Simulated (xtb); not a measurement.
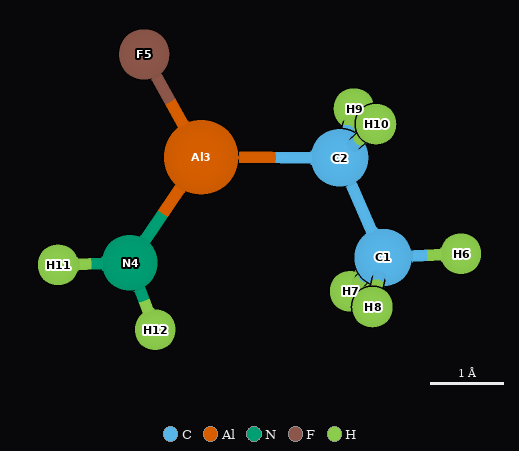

Figure 1. The starting structure (ball-and-stick view, seen at a tilt; atoms are numbered from 1 in the order of the input). Sticks mark near contacts.

**Geometry relaxation, with input and output: C₂H₇AlFN (part 1 of 4)**

- system: C₂H₇AlFN
- method: GFN2-xTB (xtb 6.7.1)

The geometry comes from this level: PBE0-D4/def2-TZVP.

Log
```
* xtb version 6.7.1
   ID    Z sym.   atoms
    1    6 C      1, 2
    2   13 Al     3
    3    7 N      4
    4    9 F      5
    5    1 H      6-12

           -------------------------------------------------
          |                Calculation Setup                |
           -------------------------------------------------

          program call               : xtb input.xyz --ohess vtight
          coordinate file            : input.xyz
          omp threads                :                     1

           -------------------------------------------------
          |                 G F N 2 - x T B                 |
           -------------------------------------------------

      * Hamiltonian:
        H0-scaling (s, p, d)           1.850000    2.230000    2.230000
        zeta-weighting                 0.500000
      * Dispersion:
        s8                             2.700000
        a1                             0.520000
        a2                             5.000000
        s9                             5.000000
      * Repulsion:
        kExp                           1.500000    1.000000
        rExp                           1.000000
      * Coulomb:
        alpha                          2.000000
        third order                    shell-resolved
        anisotropic                    true
        a3                             3.000000
        a5                             4.000000
        cn-shift                       1.200000
        cn-exp                         4.000000
        max-rad                        5.000000

          ...................................................
          :                      SETUP                      :
          :.................................................:
          :  # basis functions                  33          :
          :  # atomic orbitals                  32          :
          :  # shells                           18          :
          :  # electrons                        30          :
          :  max. iterations                   250          :
          :  Hamiltonian                  GFN2-xTB          :
          :  restarted?                      false          :
          :  GBSA solvation                  false          :
          :  PC potential                    false          :
          :  electronic temp.          300.0000000     K    :
          :  accuracy                    1.0000000          :
          :  -> integral cutoff          0.2500000E+02      :
          :  -> integral neglect         0.1000000E-07      :
          :  -> SCF convergence          0.1000000E-05 Eh   :
          :  -> wf. convergence          0.1000000E-03 e    :
          :  Broyden damping             0.4000000          :
          :  net charge                          0          :
          :  unpaired electrons                  0          :
          ...................................................

 iter      E             dE          RMSdq      gap      omega  full diag
   1    -16.7737813 -0.167738E+02  0.109E+01    3.92       0.0  T
   2    -16.8172292 -0.434479E-01  0.539E+00    4.69       1.0  T
   3    -16.8287945 -0.115653E-01  0.356E+00    4.01       1.0  T
   4    -16.8377018 -0.890726E-02  0.760E-01    4.24       1.0  T
   5    -16.8387547 -0.105288E-02  0.428E-01    4.36       1.0  T
   6    -16.8392136 -0.458940E-03  0.155E-01    4.39       1.0  T
   7    -16.8392595 -0.459314E-04  0.992E-02    4.34       1.0  T
   8    -16.8392811 -0.215689E-04  0.418E-02    4.36       1.0  T
   9    -16.8392816 -0.533661E-06  0.703E-03    4.36       4.1  T
  10    -16.8392817 -0.844804E-07  0.387E-03    4.36       7.5  T
  11    -16.8392817  0.394786E-08  0.190E-03    4.36      15.2  T
  12    -16.8392817 -0.124751E-07  0.544E-04    4.36      53.1  T
  13    -16.8392817 -0.215728E-08  0.121E-04    4.36     238.6  T

   *** convergence criteria satisfied after 13 iterations ***

         #    Occupation            Energy/Eh            Energy/eV
      -------------------------------------------------------------
         1        2.0000           -0.7766065             -21.1325
       ...           ...                  ...                  ...
         9        2.0000           -0.4789782             -13.0337
        10        2.0000           -0.4772009             -12.9853
        11        2.0000           -0.4608103             -12.5393
        12        2.0000           -0.4517206             -12.2919
        13        2.0000           -0.4374903             -11.9047
        14        2.0000           -0.3864697             -10.5164
        15        2.0000           -0.3818982             -10.3920 (HOMO)
        16                         -0.2217051              -6.0329 (LUMO)
        17                         -0.1270096              -3.4561
        18                         -0.0620718              -1.6891
        19                         -0.0099737              -0.2714
        20                         -0.0060723              -0.1652
       ...                                ...                  ...
        32                          1.0887111              29.6253
      -------------------------------------------------------------
                  HL-Gap            0.1601931 Eh            4.3591 eV
             Fermi-level           -0.3018016 Eh           -8.2124 eV

 SCC (total)                   0 d,  0 h,  0 min,  0.004 sec
 SCC setup                      ...        0 min,  0.000 sec (  1.475%)
 Dispersion                     ...        0 min,  0.000 sec (  0.888%)
 classical contributions        ...        0 min,  0.000 sec (  0.366%)
 integral evaluation            ...        0 min,  0.001 sec ( 13.562%)
 iterations                     ...        0 min,  0.002 sec ( 55.062%)
 molecular gradient             ...        0 min,  0.001 sec ( 27.235%)
 printout                       ...        0 min,  0.000 sec (  1.224%)

         :::::::::::::::::::::::::::::::::::::::::::::::::::::
         ::                     SUMMARY                     ::
         :::::::::::::::::::::::::::::::::::::::::::::::::::::
         :: total energy             -16.662434130964 Eh    ::
         :: gradient norm              0.019938426890 Eh/a0 ::
         :: HOMO-LUMO gap              4.359075874167 eV    ::
         ::.................................................::
         :: SCC energy               -16.839271284365 Eh    ::
         :: -> isotropic ES            0.057748505731 Eh    ::
         :: -> anisotropic ES          0.004293940331 Eh    ::
         :: -> anisotropic XC          0.003549652702 Eh    ::
         :: -> dispersion             -0.005369700761 Eh    ::
         :: repulsion energy           0.176837153401 Eh    ::
         :: add. restraining           0.000000000000 Eh    ::
         :: total charge              -0.000000000000 e     ::
         :::::::::::::::::::::::::::::::::::::::::::::::::::::

      -----------------------------------------------------------
     |                   =====================                   |
     |                        A N C O P T                        |
     |                   =====================                   |
     |               Approximate Normal Coordinate               |
     |                Rational Function Optimizer                |
      -----------------------------------------------------------
      -----------------------------------------------------------
     |                   =====================                   |
     |                        A N C O P T                        |
     |                   =====================                   |
     |               Approximate Normal Coordinate               |
     |                Rational Function Optimizer                |
      -----------------------------------------------------------

          ...................................................
          :                      SETUP                      :
          :.................................................:
          :   optimization level         verytight          :
          :   max. optcycles                   240          :
          :   ANC micro-cycles                  20          :
          :   degrees of freedom                30          :
          :.................................................:
          :   RF solver                   davidson          :
          :   write xtbopt.log                true          :
          :   linear?                        false          :
          :   energy convergence         0.1000000E-06 Eh   :
          :   grad. convergence          0.2000000E-03 Eh/α :
          :   maxmium RF displ.          1.0000000          :
          :   Hlow (freq-cutoff)         0.1000000E-01      :
          :   Hmax (freq-cutoff)         5.0000000          :
          :   S6 in model hess.         20.0000000          :
          ...................................................

generating ANC from exact Hessian ...
Using Lindh-Hessian (1995)
 Shifting diagonal of input Hessian by    7.9219474303236243E-003
 Lowest  eigenvalues of input Hessian
    0.000000    0.000000    0.000000    0.000000    0.000000    0.000000
    0.010000    0.011081    0.012831    0.019078    0.025378    0.029163
    0.042467    0.045305    0.049281    0.054080    0.072408    0.072783
 Highest eigenvalues
    1.091675    1.113265    1.201247    1.317615    1.446675    1.639141

........................................................................
.............................. CYCLE    1 ..............................
........................................................................

 iter      E             dE          RMSdq      gap      omega  full diag
   1    -16.8392817 -0.168393E+02  0.284E-05    4.36       0.0  T
   2    -16.8392817 -0.205347E-11  0.148E-05    4.36    1945.8  T
   3    -16.8392817 -0.980549E-12  0.804E-06    4.36    3591.9  T
     SCC iter.                  ...        0 min,  0.001 sec
     gradient                   ...        0 min,  0.001 sec
 * total energy  :   -16.6624341 Eh     change       -0.6749090E-10 Eh
   gradient norm :     0.0199383 Eh/α   predicted     0.0000000E+00 (-100.00%)
   displ. norm   :     0.1831586 α      lambda       -0.1969544E-02
   maximum displ.:     0.1183899 α      in ANC's #5, #7, #10, ...

........................................................................
.............................. CYCLE    2 ..............................
........................................................................

 iter      E             dE          RMSdq      gap      omega  full diag
   1    -16.8370215 -0.168370E+02  0.477E-01    4.26       0.0  T
   2    -16.8370425 -0.209472E-04  0.348E-01    4.28       1.0  T
   3    -16.8370226  0.198108E-04  0.131E-01    4.33       1.0  T
   4    -16.8370474 -0.248021E-04  0.455E-02    4.32       1.0  T
   5    -16.8370508 -0.337698E-05  0.222E-02    4.31       1.3  T
   6    -16.8370511 -0.263026E-06  0.515E-03    4.31       5.6  T
   7    -16.8370511  0.101120E-07  0.244E-03    4.31      11.8  T
   8    -16.8370511 -0.145234E-07  0.615E-04    4.31      46.9  T
   9    -16.8370511 -0.100417E-08  0.111E-04    4.31     260.5  T
     SCC iter.                  ...        0 min,  0.001 sec
     gradient                   ...        0 min,  0.001 sec
 * total energy  :   -16.6636544 Eh     change       -0.1220236E-02 Eh
   gradient norm :     0.0091927 Eh/α   predicted    -0.1017807E-02 ( -16.59%)
   displ. norm   :     0.0759838 α      lambda       -0.3172474E-03
   maximum displ.:     0.0606685 α      in ANC's #5, #19, #13, ...

........................................................................
.............................. CYCLE    3 ..............................
........................................................................

 iter      E             dE          RMSdq      gap      omega  full diag
   1    -16.8356263 -0.168356E+02  0.192E-01    4.26       0.0  T
   2    -16.8356302 -0.390253E-05  0.158E-01    4.26       1.0  T
   3    -16.8356260  0.419637E-05  0.682E-02    4.28       1.0  T
   4    -16.8356324 -0.642287E-05  0.130E-02    4.28       2.2  T
   5    -16.8356329 -0.503731E-06  0.677E-03    4.28       4.3  T
   6    -16.8356330 -0.304403E-07  0.238E-03    4.28      12.1  T
   7    -16.8356330  0.401652E-08  0.153E-03    4.28      18.9  T
   8    -16.8356330 -0.538521E-08  0.335E-04    4.28      86.1  T
   9    -16.8356330 -0.177327E-09  0.511E-05    4.28     565.1  T
     SCC iter.                  ...        0 min,  0.001 sec
     gradient                   ...        0 min,  0.001 sec
 * total energy  :   -16.6638406 Eh     change       -0.1862805E-03 Eh
   gradient norm :     0.0026124 Eh/α   predicted    -0.1595401E-03 ( -14.35%)
   displ. norm   :     0.0230748 α      lambda       -0.2835784E-04
   maximum displ.:     0.0173740 α      in ANC's #5, #17, #12, ...

........................................................................
.............................. CYCLE    4 ..............................
........................................................................

 iter      E             dE          RMSdq      gap      omega  full diag
   1    -16.8354593 -0.168355E+02  0.432E-02    4.27       0.0  T
   2    -16.8354594 -0.149011E-06  0.371E-02    4.27       1.0  T
   3    -16.8354590  0.408818E-06  0.103E-02    4.27       2.8  T
   4    -16.8354595 -0.487401E-06  0.467E-03    4.27       6.2  T
   5    -16.8354596 -0.332625E-07  0.210E-03    4.27      13.7  T
   6    -16.8354596 -0.340857E-08  0.495E-04    4.27      58.4  T
   7    -16.8354596 -0.222645E-09  0.157E-04    4.27     184.3  T
     SCC iter.                  ...        0 min,  0.001 sec
     gradient                   ...        0 min,  0.001 sec
 * total energy  :   -16.6638585 Eh     change       -0.1784981E-04 Eh
   gradient norm :     0.0011742 Eh/α   predicted    -0.1418404E-04 ( -20.54%)
   displ. norm   :     0.0200888 α      lambda       -0.7917563E-05
   maximum displ.:     0.0130764 α      in ANC's #5, #17, #2, ...

........................................................................
.............................. CYCLE    5 ..............................
........................................................................

 iter      E             dE          RMSdq      gap      omega  full diag
   1    -16.8355395 -0.168355E+02  0.474E-02    4.27       0.0  T
   2    -16.8355396 -0.935734E-07  0.379E-02    4.26       1.0  T
   3    -16.8355388  0.781178E-06  0.181E-02    4.27       1.6  T
   4    -16.8355396 -0.807233E-06  0.449E-03    4.26       6.4  T
   5    -16.8355397 -0.326208E-07  0.760E-04    4.26      38.0  T
   6    -16.8355397 -0.134792E-08  0.346E-04    4.26      83.5  T
     SCC iter.                  ...        0 min,  0.001 sec
     gradient                   ...        0 min,  0.001 sec
 * total energy  :   -16.6638658 Eh     change       -0.7343715E-05 Eh
   gradient norm :     0.0011070 Eh/α   predicted    -0.3959650E-05 ( -46.08%)
   displ. norm   :     0.0168024 α      lambda       -0.5169016E-05
   maximum displ.:     0.0083287 α      in ANC's #17, #5, #12, ...

........................................................................
.............................. CYCLE    6 ..............................
........................................................................

 iter      E             dE          RMSdq      gap      omega  full diag
   1    -16.8356472 -0.168356E+02  0.318E-02    4.27       0.0  T
   2    -16.8356472 -0.914028E-07  0.254E-02    4.27       1.1  T
   3    -16.8356471  0.991205E-07  0.477E-03    4.27       6.0  T
   4    -16.8356472 -0.943663E-07  0.358E-03    4.27       8.1  T
   5    -16.8356473 -0.226397E-07  0.102E-03    4.27      28.2  T
   6    -16.8356473 -0.164900E-08  0.317E-04    4.27      91.1  T
   7    -16.8356473 -0.188979E-09  0.154E-04    4.27     187.9  T
     SCC iter.                  ...        0 min,  0.001 sec
     gradient                   ...        0 min,  0.001 sec
 * total energy  :   -16.6638715 Eh     change       -0.5686631E-05 Eh
   gradient norm :     0.0006751 Eh/α   predicted    -0.2583700E-05 ( -54.57%)
   displ. norm   :     0.0215080 α      lambda       -0.3967947E-05
   maximum displ.:     0.0109325 α      in ANC's #5, #12, #13, ...

........................................................................
.............................. CYCLE    7 ..............................
........................................................................
```

Time and hardware: the xtb run behind this (12 atoms in its input) took 0.24 s of wall time on one thread of AMD EPYC 9R45 (Zen 5). Launch command: `xtb input.xyz --ohess vtight | tee input.out`. The host was shared with other jobs, which can slow a run.
